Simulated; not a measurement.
**YbCl₂: single-point calculation**

The run: single-point calculation of YbCl₂ (I4/mmm, 3 atoms in the cell). Method and program: DFT, PBE, plane waves, PAW, no spin polarisation.

The structure was built on a prototype by a generator; it need not be a known phase.

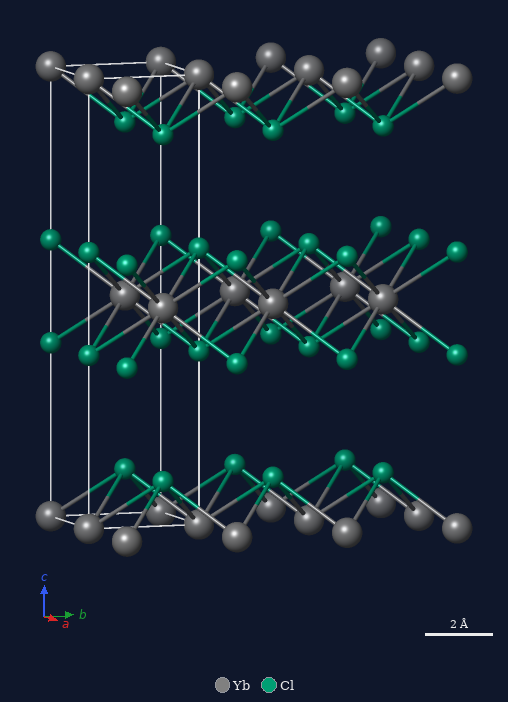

*The structure as given in the input (ball-and-stick view of the cell 2 times as large as that of the calculation, set on its symmetry axes, repeated 2 × 3 × 1, seen slightly off an axis). An atom can appear more than once, as a periodic image.*

**Input file**
```yaml
crystal:
  lattice:
    - [-1.7528309483, 1.7528309483, 6.815497847]
    - [1.7528309483, -1.7528309483, 6.815497847]
    - [1.7528309483, 1.7528309483, -6.815497847]
  atoms:
    - { symbol: Yb, position: [0.0, 0.0, 0.0] }
    - { symbol: Cl, position: [0.3856082304, 0.3856082304, 0.0] }
    - { symbol: Cl, position: [0.6143917696, 0.6143917696, 0.0] }
basis:
  ecutwfc: 420
  ecutrho_ratio: 4
kpoints:
  mp_grid: { grid: [9, 9, 9], shift: [0.5, 0.5, 0.5] }
hamiltonian:
  xc: pbe
scf:
  occupations: { method: gaussian, width: 0.05 }
  lower_state_search: standard
output:
  forces: true
  stress: true
  write_density: true
  write_potential: true
  elf: true
  volumetric_format: npy
```

Hardware: 2 threads of Arm Neoverse V2, 24 GiB of memory available, shared host.

Launch command:
```bash
dft run input.yaml --threads 2 --pin off --max-ram 2662MiB --backend cpu --events-out ev --progress --plain --runs-dir out
```

**The program's output**
```
basis.fft_grid_basis auto: the FFT boxes are laid along the combinations [[1, -1, 0], [0, 1, 0], [1, 0, 1]] of the cell's own vectors, 4.958, 7.252 and 3.506 Å long. The dense box has 36×50×24 points. Along the cell's own vectors, as sized, it would have 50×50×50, 2.89 times as many. Of the 16 symmetry operations that the crystal satisfies within crystal.symmetry.tolerance (time reversal apart; of a slab, those that keep its plane) the dense box along the cell's own vectors carries 16, and the one as laid loses 14 of those. basis.fft_grid_basis: typed keeps the cell's own vectors: state it where this run's energies or levels are differenced outside the engine with another run's, or held beside a run that keeps those vectors. Those combinations have planes normal to reciprocal vector 3, as the cell's own vectors have. Each planar average written beside output.write_density, output.write_potential has a row for each plane of the box: 24. The volumetric files lie along those combinations, not along the cell's own vectors: a cube or XSF file states them, and fields.json those of NumPy files.
Engine: dft, aarch64-unknown-linux-gnu
Pseudopotentials: kind: paw
Pseudopotential: Yb, paw, valence charge 24, recommended cutoff 420 eV (normal), Yb.paw
Pseudopotential: Cl, paw, valence charge 7, recommended cutoff 420 eV (normal), Cl.paw
Functional definition: PBE
  parameter kappa = 0.804
  parameter beta = 0.06672455060314922
  exchange = pbe_x(kappa = kappa, mu = beta*pi^2/3)
  correlation = pbe_c(beta = beta)
Crystal: 3 atoms, lattice volume = 83.760 Å³
Basis set: ecut = 420 eV, 1631 PW (Γ), FFT grids on a1−a2, a2, a1+a3, exchange–correlation on 72×100×48 points (8 copies of the dense FFT grid, shifted against one another)
Bands: 23, of which v1, the nominal top of the filled ones, is band 19 counted from 1 (18 counted from 0)
Symmetry: 16 space group operations
Space group: I4/mmm (ITA 139), of the structure as read, at distance tolerance 4.4e-5 Å
k-points: 75 of 729
Non-local potential: Yb, projectors of the file, l = 0: 3, l = 1: 2, l = 2: 2, l = 3: 3
Non-local potential: Cl, projectors of the file, l = 0: 2, l = 1: 2, l = 2: 2
PAW form: soft (Blöchl's): semilocal exchange-correlation on the pseudo side does not see the compensation charge
PAW one-centre angular grid: Yb, 590 points (default); XC on 64 Gauss nodes
PAW one-centre angular grid: Cl, 110 points (default); XC on 64 Gauss nodes
Initial density: superposition of atomic densities (neutral atoms: chi_scale 0, normalization atom), corrected by the library's trained network
Initial wavefunctions: pseudopotential atomic-orbital guess
Functional: x = pbe(κ = 0.804, μ = 0.2195149727645171), c = pbe(β = 0.06672455060314922)
SCF iter   1: F=—  HF=-15960.124209 eV  |F-HF|=—  |Δ(HF+E_count)|=         —  Δρ=5.79e-3  dr2=2.31e-2  ethr=1.77e-3  ⟨swp⟩=6.4  Hψ=8247  notcnv=0
preconditioner: auto → Resta (q_TF=auto, 2.392 Å⁻¹)  ε∞=6.1  [insulator: Δε(μ)=0.229 eV  Ē_g=10.799 eV  σ=0.050 eV  W_gap=1.00  n_scr=20 (ndim 8)  ℏωp=24.3 eV  f_vac=0.224  D(μ)=0.01/eV (n_scr^D=0)  ε∞_Penn≈6.1]
SCF iter   2: F=—  HF=-15960.129394 eV  |F-HF|=—  |Δ(HF+E_count)|=   5.19e-3  Δρ=9.11e-3  dr2=5.18e-2  ethr=6.08e-5  ⟨swp⟩=3.1  Hψ=4603  notcnv=0
preconditioner: auto → LDOS  [insulator: Δε(μ)=0.262 eV  Ē_g=10.665 eV  σ=0.050 eV  W_gap=0.95  n_scr=20 (ndim 8)  ℏωp=24.3 eV  f_vac=0.224  D(μ)=1.72/eV (n_scr^D=12)  ε∞_Penn≈6.2  β→1.0]
SCF iter   3: F=—  HF=-15960.113844 eV  |F-HF|=—  |Δ(HF+E_count)|=   1.55e-2  Δρ=3.83e-3  dr2=1.37e-2  ethr=6.08e-5  ⟨swp⟩=2.9  Hψ=3859  notcnv=0
SCF iter   4: F=—  HF=-15960.111227 eV  |F-HF|=—  |Δ(HF+E_count)|=   2.62e-3  Δρ=2.75e-3  dr2=4.95e-3  ethr=3.61e-5  ⟨swp⟩=2.0  Hψ=2666  notcnv=0
SCF iter   5: F=—  HF=-15960.109967 eV  |F-HF|=—  |Δ(HF+E_count)|=   1.26e-3  Δρ=3.68e-4  dr2=9.83e-5  ethr=1.30e-5  ⟨swp⟩=2.0  Hψ=2286  notcnv=0
SCF iter   6: F=—  HF=-15960.109941 eV  |F-HF|=—  |Δ(HF+E_count)|=   2.64e-5  Δρ=8.32e-5  dr2=2.21e-6  ethr=2.59e-7  ⟨swp⟩=2.0  Hψ=3113  notcnv=0
SCF iter   7: F=—  HF=-15960.109940 eV  |F-HF|=—  |Δ(HF+E_count)|=   2.07e-7  Δρ=6.82e-5  dr2=3.58e-6  ethr=5.81e-9  ⟨swp⟩=2.2  Hψ=3170  notcnv=0
SCF iter   8: F=—  HF=-15960.109939 eV  |F-HF|=—  |Δ(HF+E_count)|=   9.83e-7  Δρ=1.89e-5  dr2=2.60e-7  ethr=5.81e-9  ⟨swp⟩=2.0  Hψ=2273  notcnv=0
SCF iter   9: F=—  HF=-15960.109939 eV  |F-HF|=—  |Δ(HF+E_count)|=   1.67e-8  Δρ=1.86e-5  dr2=2.26e-7  ethr=2.63e-10  ⟨swp⟩=12.1  Hψ=16301  notcnv=0
SCF iter  10: F=-15960.109939 eV  HF=-15960.109939 eV  |F-HF|=5.85e-8  |Δ(HF+E_count)|=   3.74e-8  Δρ=7.22e-6  dr2=3.42e-8  ethr=2.63e-10  ⟨swp⟩=7.9  Hψ=13183  notcnv=0
SCF 1 converged in 10 iterations: F = -15960.109939 eV  dr2 = 3.42e-8
  greatest PAW one-centre occupation: 0.996 electrons in one spin orbital (limit 2), on the Yb atom at site 0 (counted from 0), in its partial waves of l = 0
```

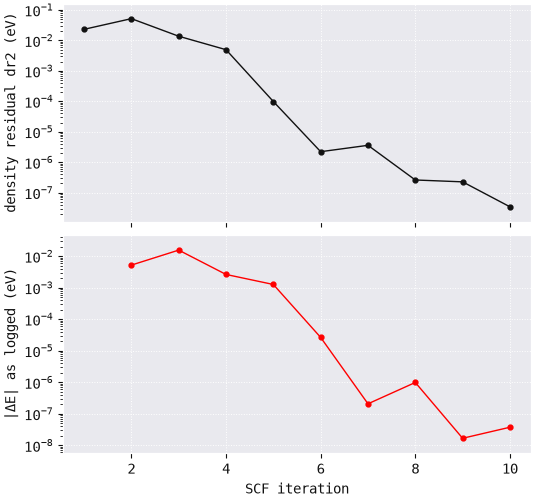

*Convergence of the self-consistent field: density residual dr2 and size of the energy change against the SCF iteration.*

The residual comes down, with one marked jump up, by a factor of about 2, at step 2.

```
SCF converged after 10 iterations
Free energy (F): -15960.109939 eV
Harris-Foulkes:  -15960.109939 eV  (|F-HF|=5.85e-8)
Internal energy: -15960.108731 eV  (E = F + TS)
E sigma→0 (E₀):  -15960.109335 eV
Entropy (-TS):   -0.001208 eV (-0.403 meV/atom)
Fermi energy:    7.506465 eV
--- Per-component energies (eV) ---
  E_band       = -94.453291
  E_kinetic    = 674.801047
  E_local      = -8932.062397  (includes V_loc(G=0)·N_el)
  E_nonlocal   = 618.875991
  E_hartree    = 3939.084934
  E_xc         = -377.296461
  E_vxc        = -447.099762  (∫ρ·V_xc dr)
  E_paw        = -8679.100553  (= ΣΔE_a)
  E_vpaw       = 112.846244  (= ΣTr[D̂ρ^β])
  E_aug_tail   = 0.000184  (compensation charges beyond the density's cutoff)
  E_ewald      = -3204.411475
  E_smearing   = -0.001208  (= −TS)
  E_closure    = -0.000000  (closes the sum)
  Σ components = -15960.109939   (vs F -15960.109939, Δ=0.00e0)
--- Forces (eV/Å), atoms counted from 1 ---
  atom   1  Yb    -0.00000000     0.00000000    -0.00000000
  atom   2  Cl    -0.00000000    -0.00000000     0.00054529
  atom   3  Cl     0.00000000     0.00000000    -0.00054529
  max |Σ_I F_I| component: 8.67e-19 eV/Å
--- Stress (GPa, compression-positive) ---
       -0.002177      -0.000000       0.000000
       -0.000000      -0.002177      -0.000000
        0.000000      -0.000000       0.004173
  P = ⅓ Tr σ = -0.0001 GPa (-0.001 kbar)
--- Band table (eV; the first three rows and the last of 75) ---
  k-point 0: bands = ["-44.2776", "-16.7995", "-16.7338", "-16.7179", "-9.5957", "-9.0266", "1.0460", "2.7267", "2.9842", "3.0028", "3.1505", "3.6740", "7.2173", "7.2499", "7.2730", "7.3539", "7.3576", "7.3735", "7.3873", "8.2362", "9.4811", "10.3283", "11.7352"]
  k-point 1: bands = ["-44.2700", "-16.8419", "-16.8063", "-16.7598", "-9.3486", "-8.9498", "1.4736", "1.8797", "2.4047", "2.4800", "2.7790", "3.6915", "7.2120", "7.2512", "7.3075", "7.3464", "7.3483", "7.3679", "7.3898", "9.6770", "10.0883", "10.7975", "11.4348"]
  k-point 2: bands = ["-44.2614", "-16.9317", "-16.9053", "-16.7209", "-9.1769", "-8.8154", "1.4695", "1.8371", "1.8467", "2.0499", "2.1344", "3.7850", "7.2213", "7.2242", "7.3443", "7.3459", "7.3496", "7.3703", "7.4127", "9.9677", "11.1650", "11.3311", "11.3590"]
  k-point 74: bands = ["-44.2806", "-16.8167", "-16.6827", "-16.6827", "-9.6815", "-9.0906", "1.1475", "3.1347", "3.2408", "3.2408", "3.2901", "3.2901", "7.2154", "7.2750", "7.2750", "7.3394", "7.3897", "7.4032", "7.4032", "7.5149", "9.2051", "10.3543", "11.2789"]
```

**File rho_z.tsv**
```
# z_ang	rho[e/angstrom^3]
# format = dft-planar-average/11
# lattice	-1.752830948	1.752830948	6.815497847
# lattice	1.752830948	-1.752830948	6.815497847
# lattice	1.752830948	1.752830948	-6.815497847
# sites	3
# site	70	0.000000000	0.000000000	0.000000000
# site	17	0.000000000	0.000000000	5.256224128
# site	17	0.000000000	0.000000000	8.374771566
0.000000	1.065907e0
0.302179	1.026176e0
0.604358	9.176042e-1
0.906537	7.669161e-1
1.208717	6.050931e-1
1.510896	4.565938e-1
1.813075	3.348799e-1
2.115254	2.434256e-1
2.417433	1.790402e-1
2.719612	1.358032e-1
3.021791	1.083430e-1
3.323970	9.314192e-2
3.626150	8.828542e-2
3.928329	9.314192e-2
4.230508	1.083430e-1
4.532687	1.358032e-1
4.834866	1.790402e-1
5.137045	2.434256e-1
5.439224	3.348799e-1
5.741404	4.565938e-1
6.043583	6.050931e-1
6.345762	7.669161e-1
6.647941	9.176042e-1
6.950120	1.026176e0
```

**File v_z.tsv**
```
# z_ang	v_es[eV]	v_tot[eV]
# format = dft-planar-average/11
# xc	pbe
# density_cutoff_ev	1680
# datasets	Yb=:simpson_from_first_knot:soft	Cl=:simpson_from_first_knot:soft
# lattice	-1.752830948	1.752830948	6.815497847
# lattice	1.752830948	-1.752830948	6.815497847
# lattice	1.752830948	1.752830948	-6.815497847
# sites	3
# site	70	0.000000000	0.000000000	0.000000000
# site	17	0.000000000	0.000000000	5.256224128
# site	17	0.000000000	0.000000000	8.374771566
0.000000	-1.476328e0	-1.176682e1
0.302179	-1.275741e0	-1.149959e1
0.604358	-6.902179e-1	-1.071855e1
0.906537	2.366534e-1	-9.484685e0
1.208717	1.442177e0	-7.887276e0
1.510896	2.840862e0	-6.036821e0
1.813075	4.314449e0	-4.076098e0
2.115254	5.710865e0	-2.184324e0
2.417433	6.873391e0	-5.516658e-1
2.719612	7.712618e0	6.937738e-1
3.021791	8.256587e0	1.554420e0
3.323970	8.554400e0	2.063731e0
3.626150	8.643805e0	2.230261e0
3.928329	8.554400e0	2.063731e0
4.230508	8.256587e0	1.554420e0
4.532687	7.712618e0	6.937738e-1
4.834866	6.873391e0	-5.516658e-1
5.137045	5.710865e0	-2.184324e0
5.439224	4.314449e0	-4.076098e0
5.741404	2.840862e0	-6.036821e0
6.043583	1.442177e0	-7.887276e0
6.345762	2.366534e-1	-9.484685e0
6.647941	-6.902179e-1	-1.071855e1
6.950120	-1.275741e0	-1.149959e1
```

**Key numbers**

| quantity | value |
| --- | --- |
| outcome | converged |
| space group (tolerance 0.01 Å) | I4/mmm (139) |
| electrons treated | 38 |
| free energy | −15960.1099 eV |
| Fermi energy | 7.506 eV |
| pressure | 0.00 GPa |
| largest force (length of the vector) | 0.001 eV/Å |
| wall time | 9.1 s (CPU time 18 s) |
| peak memory | 0.42 GiB |

**Remarks**

Settings chosen away from the usual ones: kpoints.mp_grid.shift = [0.5, 0.5, 0.5], kpoints.mp_grid.grid = [9, 9, 9], scf.lower_state_search = "standard". These settings are looser than, or depart from, a standard set-up, so the numbers are not reference values for this system.
